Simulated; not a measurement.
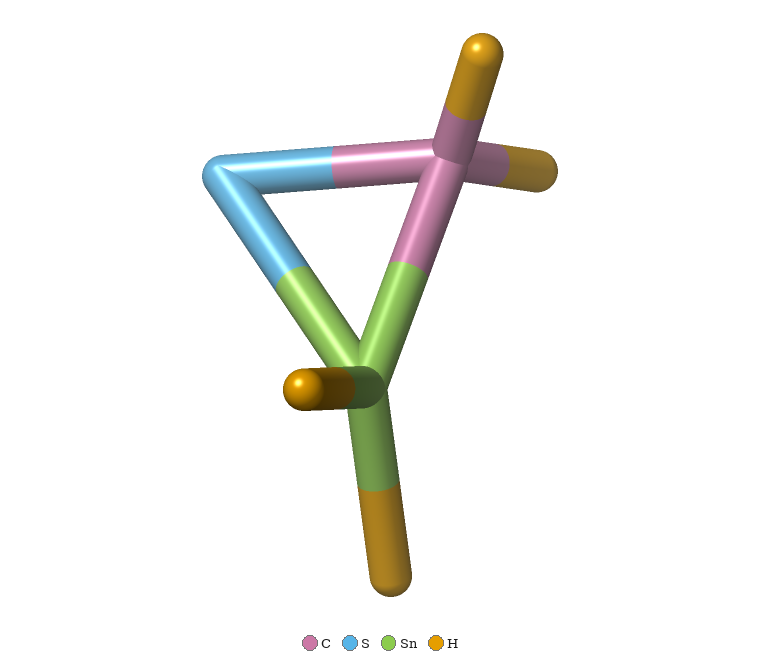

Computed geometry: PBE-D4/def2-SVP optimisation. No frequency run is at hand to confirm it as a minimum. Properties computed with RKS PBE-D4/def2-SVP, core potentials on Sn.

What does the calculation give?

The species is CH₄SSn.
- dipole moment: 2.56 D
- dispersion correction: −15.1 kJ/mol

The run behind this (7 atoms in its input) took 13 s (wall time) on 2 threads of Arm Neoverse V1. The host was shared, and the program was a development build.
